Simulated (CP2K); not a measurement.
# The O K edge of 2-pyridone in the gas phase

2-pyridone (C₅H₅NO) as a free molecule: its O 1s excitations, computed by linear-response time-dependent DFT in CP2K (PBE with 45 % exact exchange, aug-cc-pVDZ basis) at a relaxed geometry; the core level is corrected by the GW2X method. Each line is drawn as a Gaussian of 0.4 eV full width. The dashed line marks the ionisation threshold.

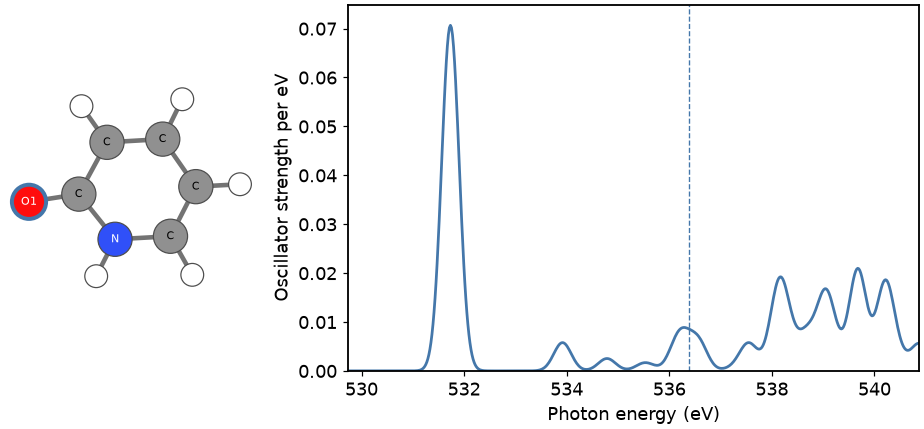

The first maximum lies at 531.7 eV, 4.6 eV below the threshold at 536.4 eV. Measured lines are widened by vibrations, which aren't included, and lines and thresholds may lie up to about 3 eV away. Above the threshold the continuum is cut into single lines by the finite basis, so their positions mean little.

Run time: 20 s on 4 threads of Arm Neoverse V2, shared host (CP2K, core-level spectrum, PBEh(45%), all-electron, C5H5NO, 12 atoms, basis aug-cc-pVDZ).
